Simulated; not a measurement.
**Cs3AlAg: geometry relaxation (part 1 of 3)**

System: Cs3AlAg (R-3c, 10 atoms in the cell).
Method: DFT PBE, scalar-relativistic, plane waves, PAW, no spin polarisation.

The structure was made by swapping elements on the sites of another compound; it need not be a known phase. It belongs to a series of runs on one base structure; here: calcite type (R-3c, No. 167). Figures and captions count atoms from 1; the log counts them from 0 in places.

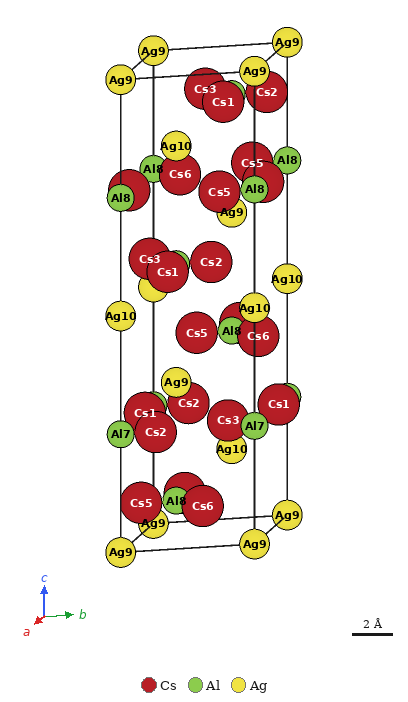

The structure as given in the input (spheres-only view of the cell 3 times as large as that of the calculation, set on its symmetry axes, seen slightly off an axis; atoms are numbered from 1 in the order of the input). An atom can appear more than once, as a periodic image.

**Summary**

| quantity | value |
| --- | --- |
| outcome | converged |
| space group (tolerance 0.01 Å) | R-3c (167) |
| electrons treated | 98 |
| free energy | −50276.8680 eV |
| Fermi energy | 3.323 eV |
| gap on the k-point mesh | none (metallic) |
| pressure | 0.00 GPa |
| final volume | 657.14 Å³ |
| largest force (length of the vector) at the end | 0.005 eV/Å |
| final cell | a = 9.473 Å, b = 9.473 Å, c = 9.473 Å, α = 64.25°, β = 64.25°, γ = 64.25° |
| hardware | 1 thread of Arm Neoverse V2, 24 GiB of memory available, shared host |
| wall time | 3.5 min |
| peak memory | 0.87 GiB |

**The input**
```yaml
crystal:
  lattice:
    - [3.5636683297, 2.0574848695, 8.2397545418]
    - [-3.5636683297, 2.0574848695, 8.2397545418]
    - [0.0, -4.1149697388, 8.2397545418]
  atoms:
    - { symbol: Cs, position: [0.512, 0.988, 0.25] }
    - { symbol: Cs, position: [0.25, 0.512, 0.988] }
    - { symbol: Cs, position: [0.988, 0.25, 0.512] }
    - { symbol: Cs, position: [0.488, 0.012, 0.75] }
    - { symbol: Cs, position: [0.75, 0.488, 0.012] }
    - { symbol: Cs, position: [0.012, 0.75, 0.488] }
    - { symbol: Al, position: [0.25, 0.25, 0.25] }
    - { symbol: Al, position: [0.75, 0.75, 0.75] }
    - { symbol: Ag, position: [0.0, 0.0, 0.0] }
    - { symbol: Ag, position: [0.5, 0.5, 0.5] }
basis:
  ecutwfc: 420
kpoints:
  mp_grid: { grid: [3, 3, 3] }
hamiltonian:
  xc: pbe
scf:
  occupations: { method: gaussian, width: 0.1 }
  lower_state_search: "off"
output:
  forces: true
  stress: true
  eigenvalues: true
relax:
  adjacent_minimum: "off"
  f_tol: 0.04
  max_steps: 70
  cell: { stress_tol: 0.4 }
```

Run as:
```bash
dft run input.yaml --threads 1 --pin off --max-ram 2560MiB --backend cpu --events-out ev --progress --plain --runs-dir out
```

**The program's output**
```
Engine: dft, aarch64-unknown-linux-gnu
Pseudopotentials: kind: paw
Pseudopotential: Cs, paw, valence charge 9, recommended cutoff 420 eV (normal), Cs.paw
Pseudopotential: Al, paw, valence charge 3, recommended cutoff 420 eV (normal), Al.paw
Pseudopotential: Ag, paw, valence charge 19, recommended cutoff 420 eV (normal), Ag.paw
Functional definition: PBE
  parameter kappa = 0.804
  parameter beta = 0.06672455060314922
  exchange = pbe_x(kappa = kappa, mu = beta*pi^2/3)
  correlation = pbe_c(beta = beta)
Crystal: 10 atoms, lattice volume = 362.493 Å³
Basis set: ecut = 420 eV, 7059 PW (Γ), exchange–correlation on 128×128×128 points (8 copies of the dense FFT grid, shifted against one another)
Bands: 59, of which v1, the nominal top of the filled ones, is band 49 counted from 1 (48 counted from 0)
Symmetry: 12 space group operations
Space group: R-3c (ITA 167), of the structure as read, at distance tolerance 7.1e-5 Å
k-points: 6 of 27
Non-local potential: Cs, projectors of the file, l = 0: 3, l = 1: 2, l = 2: 2, l = 3: 2
Non-local potential: Al, projectors of the file, l = 0: 2, l = 1: 2, l = 2: 1
Non-local potential: Ag, projectors of the file, l = 0: 3, l = 1: 2, l = 2: 2, l = 3: 1
PAW form: soft (Blöchl's): semilocal exchange-correlation on the pseudo side does not see the compensation charge
PAW one-centre angular grid: Cs, 194 points (default); XC on 64 Gauss nodes
PAW one-centre angular grid: Al, 110 points (default); XC on 64 Gauss nodes
PAW one-centre angular grid: Ag, 590 points (default); XC on 64 Gauss nodes
Initial density: superposition of atomic densities (neutral atoms: chi_scale 0, normalization atom), corrected by the library's trained network
Initial wavefunctions: pseudopotential atomic-orbital guess
Functional: x = pbe(κ = 0.804, μ = 0.2195149727645171), c = pbe(β = 0.06672455060314922)
SCF iter   1: F=—  HF=-50228.631130 eV  |F-HF|=—  |Δ(HF+E_count)|=         —  Δρ=4.24e-2  dr2=2.45e1  ethr=1.77e-3  ⟨swp⟩=10.2  Hψ=1800  notcnv=0
preconditioner: auto → Kerker (q_TF=auto, 2.194 Å⁻¹)  [metal: Δε(μ)=0.023 eV  Ē_g=8.553 eV  σ=0.100 eV  W_gap=0.13  n_scr=64 (ndim 8)  ℏωp=16.3 eV  f_vac=0.001  D(μ)=12.96/eV (n_scr^D=96)]
SCF iter   2: F=—  HF=-50223.932367 eV  |F-HF|=—  |Δ(HF+E_count)|=    4.70e0  Δρ=2.25e-2  dr2=7.28e0  ethr=1.77e-3  ⟨swp⟩=4.0  Hψ=763  notcnv=0  defer=15
SCF iter   3: F=—  HF=-50221.970058 eV  |F-HF|=—  |Δ(HF+E_count)|=    1.96e0  Δρ=5.63e-3  dr2=1.53e-1  ethr=1.77e-3  ⟨swp⟩=5.7  Hψ=880  notcnv=0  defer=13
SCF iter   4: F=—  HF=-50221.976832 eV  |F-HF|=—  |Δ(HF+E_count)|=   6.77e-3  Δρ=4.03e-3  dr2=5.68e-2  ethr=1.56e-4  ⟨swp⟩=3.2  Hψ=731  notcnv=0  defer=10
SCF iter   5: F=—  HF=-50221.970110 eV  |F-HF|=—  |Δ(HF+E_count)|=   6.72e-3  Δρ=1.06e-3  dr2=6.24e-3  ethr=5.79e-5  ⟨swp⟩=2.3  Hψ=606  notcnv=0  defer=10
SCF iter   6: F=—  HF=-50221.971889 eV  |F-HF|=—  |Δ(HF+E_count)|=   1.78e-3  Δρ=2.90e-4  dr2=7.01e-4  ethr=6.37e-6  ⟨swp⟩=2.7  Hψ=602  notcnv=0  defer=10
SCF iter   7: F=—  HF=-50221.972098 eV  |F-HF|=—  |Δ(HF+E_count)|=   2.08e-4  Δρ=8.10e-5  dr2=5.14e-5  ethr=7.15e-7  ⟨swp⟩=2.2  Hψ=552  notcnv=0  defer=10
SCF iter   8: F=—  HF=-50221.972043 eV  |F-HF|=—  |Δ(HF+E_count)|=   5.45e-5  Δρ=2.84e-5  dr2=6.82e-6  ethr=5.24e-8  ⟨swp⟩=2.7  Hψ=593  notcnv=0  defer=10
SCF iter   9: F=—  HF=-50221.972047 eV  |F-HF|=—  |Δ(HF+E_count)|=   3.30e-6  Δρ=8.11e-6  dr2=4.37e-7  ethr=6.95e-9  ⟨swp⟩=2.7  Hψ=591  notcnv=0  defer=10
SCF iter  10: F=-50221.972047 eV  HF=-50221.972047 eV  |F-HF|=6.10e-9  |Δ(HF+E_count)|=   1.25e-7  Δρ=1.63e-6  dr2=1.19e-8  ethr=1.02e-10  ⟨swp⟩=18.0  Hψ=2022  notcnv=0
SCF 1 converged in 10 iterations: F = -50221.972047 eV  dr2 = 1.19e-8
  greatest PAW one-centre occupation: 1.000 electrons in one spin orbital (limit 2), on the Ag atom at site 9 (counted from 0), in its partial waves of l = 0
relax step   1: F+E_penalty+E_count = -50221.97204668 eV  Δ(F+E_penalty+E_count) = +0.000e0 eV  max|allowed force component| = 2.444e1 eV/Å  Δτ_max = 0.0000 Å  P = +40.500 GPa  Ω = 362.493 Å³  (10 SCF iters, dr2 threshold 1.00e-7 eV, accepted)
Crystal: 10 atoms, lattice volume = 378.362 Å³
Basis set: ecut = 420 eV, 7425 PW (Γ), exchange–correlation on 128×128×128 points (8 copies of the dense FFT grid, shifted against one another)
Initial density: handed on by an earlier stage of this run
Initial wavefunctions: those handed on with the density
iter 1 solved again at ethr=2.38e-3 eV; its pass at ethr=3.10e-3 eV (dr2=2.33e0 eV) is discarded
SCF iter   1: F=—  HF=-50247.586935 eV  |F-HF|=—  |Δ(HF+E_count)|=         —  Δρ=1.80e-2  dr2=2.34e0  ethr=2.38e-3  ⟨swp⟩=1.0  Hψ=1942  notcnv=0
preconditioner: auto → Kerker (q_TF=auto, 2.178 Å⁻¹)  [metal: Δε(μ)=0.042 eV  Ē_g=8.404 eV  σ=0.100 eV  W_gap=0.23  n_scr=64 (ndim 8)  ℏωp=16.0 eV  f_vac=0.000  D(μ)=9.48/eV (n_scr^D=64)]
SCF iter   2: F=—  HF=-50246.976071 eV  |F-HF|=—  |Δ(HF+E_count)|=   6.11e-1  Δρ=9.49e-3  dr2=5.66e-1  ethr=2.38e-3  ⟨swp⟩=3.0  Hψ=484  notcnv=0
SCF iter   3: F=—  HF=-50246.844635 eV  |F-HF|=—  |Δ(HF+E_count)|=   1.31e-1  Δρ=1.87e-3  dr2=2.38e-2  ethr=5.78e-4  ⟨swp⟩=3.0  Hψ=844  notcnv=0  defer=14
SCF iter   4: F=—  HF=-50246.843978 eV  |F-HF|=—  |Δ(HF+E_count)|=   6.57e-4  Δρ=1.17e-3  dr2=7.59e-3  ethr=2.43e-5  ⟨swp⟩=2.0  Hψ=592  notcnv=0  defer=14
SCF iter   5: F=—  HF=-50246.844560 eV  |F-HF|=—  |Δ(HF+E_count)|=   5.82e-4  Δρ=4.42e-4  dr2=1.66e-3  ethr=7.75e-6  ⟨swp⟩=2.0  Hψ=615  notcnv=0  defer=14
SCF iter   6: F=—  HF=-50246.844762 eV  |F-HF|=—  |Δ(HF+E_count)|=   2.01e-4  Δρ=1.38e-4  dr2=1.58e-4  ethr=1.70e-6  ⟨swp⟩=3.0  Hψ=706  notcnv=0  defer=14
SCF iter   7: F=—  HF=-50246.844720 eV  |F-HF|=—  |Δ(HF+E_count)|=   4.16e-5  Δρ=4.19e-5  dr2=1.14e-5  ethr=1.61e-7  ⟨swp⟩=2.0  Hψ=556  notcnv=0  defer=14
SCF iter   8: F=—  HF=-50246.844725 eV  |F-HF|=—  |Δ(HF+E_count)|=   5.06e-6  Δρ=1.25e-5  dr2=1.02e-6  ethr=1.02e-9  ⟨swp⟩=13.0  Hψ=1949  notcnv=0
SCF iter   9: F=-50246.844725 eV  HF=-50246.844725 eV  |F-HF|=2.28e-8  |Δ(HF+E_count)|=   3.45e-7  Δρ=2.15e-6  dr2=2.53e-8  ethr=1.02e-9  ⟨swp⟩=5.8  Hψ=1330  notcnv=0
SCF 2 converged in 9 iterations: F = -50246.844725 eV  dr2 = 2.53e-8
[... from here on the iterations of each SCF are left out, up to the last one ...]
relax step   2: F+E_penalty+E_count = -50246.84472538 eV  Δ(F+E_penalty+E_count) = -2.487e1 eV  max|allowed force component| = 1.242e1 eV/Å  Δτ_max = 0.1936 Å  P = +23.608 GPa  Ω = 378.362 Å³  energy of the carried Pulay correction = -1.556e-3 eV  (9 SCF iters, dr2 threshold 1.00e-6 eV, accepted)
Crystal: 10 atoms, lattice volume = 416.830 Å³
Basis set: ecut = 420 eV, 8169 PW (Γ), exchange–correlation on 128×128×128 points (8 copies of the dense FFT grid, shifted against one another)
preconditioner: auto → Kerker (q_TF=auto, 2.143 Å⁻¹)  [metal: Δε(μ)=0.042 eV  Ē_g=8.324 eV  σ=0.100 eV  W_gap=0.23  n_scr=64 (ndim 8)  ℏωp=15.2 eV  f_vac=0.004  D(μ)=9.02/eV (n_scr^D=58)]
SCF 3 converged in 9 iterations: F = -50261.444031 eV  dr2 = 5.82e-8
relax step   3: F+E_penalty+E_count = -50261.44403126 eV  Δ(F+E_penalty+E_count) = -1.460e1 eV  max|allowed force component| = 6.407e0 eV/Å  Δτ_max = 0.1476 Å  P = +13.335 GPa  Ω = 416.830 Å³  energy of the carried Pulay correction = -5.065e-3 eV  (9 SCF iters, dr2 threshold 1.00e-6 eV, accepted)
Crystal: 10 atoms, lattice volume = 459.540 Å³
Basis set: ecut = 420 eV, 8931 PW (Γ), exchange–correlation on 128×128×128 points (8 copies of the dense FFT grid, shifted against one another)
preconditioner: auto → LDOS  [insulator: Δε(μ)=0.104 eV  Ē_g=8.239 eV  σ=0.100 eV  W_gap=0.53  n_scr=70 (ndim 8)  ℏωp=14.5 eV  f_vac=0.018  D(μ)=10.20/eV (n_scr^D=64)  ε∞_Penn≈4.1  β→1.0]
preconditioner: auto → Kerker (q_TF=auto, 2.109 Å⁻¹)  [metal: Δε(μ)=0.103 eV  Ē_g=7.895 eV  σ=0.100 eV  W_gap=0.49  n_scr=70 (ndim 8)  ℏωp=14.5 eV  f_vac=0.008  D(μ)=10.30/eV (n_scr^D=64)  β→0.5]
SCF 4 converged in 9 iterations: F = -50269.451172 eV  dr2 = 7.97e-8
relax step   4: F+E_penalty+E_count = -50269.45117163 eV  Δ(F+E_penalty+E_count) = -8.007e0 eV  max|allowed force component| = 2.948e0 eV/Å  Δτ_max = 0.1568 Å  P = +6.912 GPa  Ω = 459.540 Å³  energy of the carried Pulay correction = -8.580e-3 eV  (9 SCF iters, dr2 threshold 1.00e-6 eV, accepted)
Crystal: 10 atoms, lattice volume = 504.033 Å³
Basis set: ecut = 420 eV, 9869 PW (Γ), exchange–correlation on 128×128×128 points (8 copies of the dense FFT grid, shifted against one another)
preconditioner: auto → LDOS  [metal: Δε(μ)=0.064 eV  Ē_g=8.113 eV  σ=0.100 eV  W_gap=0.34  n_scr=70 (ndim 8)  ℏωp=13.8 eV  f_vac=0.013  D(μ)=9.67/eV (n_scr^D=58)  β→1.0]
preconditioner: auto → Kerker (q_TF=auto, 2.077 Å⁻¹)  [metal: Δε(μ)=0.052 eV  Ē_g=7.815 eV  σ=0.100 eV  W_gap=0.28  n_scr=70 (ndim 8)  ℏωp=13.8 eV  f_vac=0.006  D(μ)=12.75/eV (n_scr^D=82)  β→0.5]
SCF 5 converged in 8 iterations: F = -50273.098712 eV  dr2 = 6.81e-7
relax step   5: F+E_penalty+E_count = -50273.09871236 eV  Δ(F+E_penalty+E_count) = -3.648e0 eV  max|allowed force component| = 1.442e0 eV/Å  Δτ_max = 0.1216 Å  P = +3.529 GPa  Ω = 504.033 Å³  energy of the carried Pulay correction = -1.188e-2 eV  (8 SCF iters, dr2 threshold 1.00e-6 eV, accepted)
Crystal: 10 atoms, lattice volume = 549.162 Å³
Basis set: ecut = 420 eV, 10763 PW (Γ), exchange–correlation on 128×128×128 points (8 copies of the dense FFT grid, shifted against one another)
preconditioner: auto → Kerker (q_TF=auto, 2.047 Å⁻¹)  [metal: Δε(μ)=0.047 eV  Ē_g=8.000 eV  σ=0.100 eV  W_gap=0.26  n_scr=70 (ndim 8)  ℏωp=13.3 eV  f_vac=0.008  D(μ)=9.02/eV (n_scr^D=52)]
SCF 6 converged in 8 iterations: F = -50274.889373 eV  dr2 = 5.59e-7
relax step   6: F+E_penalty+E_count = -50274.88937332 eV  Δ(F+E_penalty+E_count) = -1.791e0 eV  max|allowed force component| = 6.861e-1 eV/Å  Δτ_max = 0.1165 Å  P = +1.322 GPa  Ω = 549.162 Å³  energy of the carried Pulay correction = -1.491e-2 eV  (8 SCF iters, dr2 threshold 1.00e-6 eV, accepted)
Crystal: 10 atoms, lattice volume = 590.739 Å³
Basis set: ecut = 420 eV, 11519 PW (Γ), exchange–correlation on 128×128×128 points (8 copies of the dense FFT grid, shifted against one another)
preconditioner: auto → Kerker (q_TF=auto, 2.022 Å⁻¹)  [metal: Δε(μ)=0.024 eV  Ē_g=7.969 eV  σ=0.100 eV  W_gap=0.14  n_scr=70 (ndim 8)  ℏωp=12.8 eV  f_vac=0.001  D(μ)=11.42/eV (n_scr^D=58)]
SCF 7 converged in 8 iterations: F = -50275.638246 eV  dr2 = 7.47e-7
relax step   7: F+E_penalty+E_count = -50275.63824614 eV  Δ(F+E_penalty+E_count) = -7.489e-1 eV  max|allowed force component| = 1.605e-1 eV/Å  Δτ_max = 0.2000 Å  P = -0.475 GPa  Ω = 590.739 Å³  energy of the carried Pulay correction = -1.745e-2 eV  (8 SCF iters, dr2 threshold 1.00e-6 eV, accepted)
Crystal: 10 atoms, lattice volume = 554.941 Å³
Basis set: ecut = 420 eV, 10875 PW (Γ), exchange–correlation on 128×128×128 points (8 copies of the dense FFT grid, shifted against one another)
eigensolver tolerance schedule calibrated: the retry pair's looser diagonalisation under-reported the residual by θ = 0.16 (0.10/decade); ethr = c·dr2/N_el runs at the constant in force after the calibration composes with the one it found (an armed cap, an earlier calibration), c = 9.8e-2
preconditioner: auto → Kerker (q_TF=auto, 2.044 Å⁻¹)  [metal: Δε(μ)=0.032 eV  Ē_g=7.829 eV  σ=0.100 eV  W_gap=0.18  n_scr=70 (ndim 8)  ℏωp=13.2 eV  f_vac=0.000  D(μ)=12.36/eV (n_scr^D=70)]
SCF 8 converged in 7 iterations: F = -50275.730019 eV  dr2 = 2.65e-7
relax step   8: F+E_penalty+E_count = -50275.73001873 eV  Δ(F+E_penalty+E_count) = -9.177e-2 eV  max|allowed force component| = 2.786e-2 eV/Å  Δτ_max = 0.1342 Å  P = +0.520 GPa  Ω = 554.941 Å³  energy of the carried Pulay correction = -1.527e-2 eV  (7 SCF iters, dr2 threshold 1.00e-6 eV, accepted)
Crystal: 10 atoms, lattice volume = 571.024 Å³
Basis set: ecut = 420 eV, 11201 PW (Γ), exchange–correlation on 128×128×128 points (8 copies of the dense FFT grid, shifted against one another)
preconditioner: auto → Kerker (q_TF=auto, 2.034 Å⁻¹)  [metal: Δε(μ)=0.025 eV  Ē_g=7.888 eV  σ=0.100 eV  W_gap=0.14  n_scr=70 (ndim 8)  ℏωp=13.0 eV  f_vac=0.000  D(μ)=12.49/eV (n_scr^D=70)]
SCF 9 converged in 7 iterations: F = -50275.763065 eV  dr2 = 2.79e-7
relax step   9: F+E_penalty+E_count = -50275.76306468 eV  Δ(F+E_penalty+E_count) = -3.305e-2 eV  max|allowed force component| = 2.773e-2 eV/Å  Δτ_max = 0.0050 Å  P = +0.122 GPa  Ω = 571.024 Å³  energy of the carried Pulay correction = -1.627e-2 eV  (7 SCF iters, dr2 threshold 7.07e-7 eV, accepted)
Crystal: 10 atoms, lattice volume = 580.040 Å³
Basis set: ecut = 420 eV, 11321 PW (Γ), exchange–correlation on 128×128×128 points (8 copies of the dense FFT grid, shifted against one another)
preconditioner: auto → Kerker (q_TF=auto, 2.029 Å⁻¹)  [metal: Δε(μ)=0.017 eV  Ē_g=7.871 eV  σ=0.100 eV  W_gap=0.10  n_scr=70 (ndim 8)  ℏωp=12.9 eV  f_vac=0.000  D(μ)=12.49/eV (n_scr^D=70)]
SCF 10 converged in 9 iterations: F = -50275.773895 eV  dr2 = 1.25e-9
relax step  10: F+E_penalty+E_count = -50275.77389484 eV  Δ(F+E_penalty+E_count) = -1.083e-2 eV  max|allowed force component| = 1.372e-2 eV/Å  Δτ_max = 0.0286 Å  P = -0.036 GPa  Ω = 580.040 Å³  energy of the carried Pulay correction = -1.682e-2 eV  (9 SCF iters, accepted)
Basis set: ecut = 420 eV, 11321 PW (Γ), exchange–correlation on 144×144×144 points (8 copies of the dense FFT grid, shifted against one another)
Initial wavefunctions: pseudopotential atomic-orbital guess (no wavefunctions were taken with the density)
preconditioner: auto → Kerker (q_TF=auto, 2.029 Å⁻¹)  [metal: Δε(μ)=0.017 eV  Ē_g=7.850 eV  σ=0.100 eV  W_gap=0.10  n_scr=70 (ndim 8)  ℏωp=12.9 eV  f_vac=0.000  D(μ)=12.65/eV (n_scr^D=70)]
SCF 11 converged in 8 iterations: F = -50276.244110 eV  dr2 = 1.11e-9
```
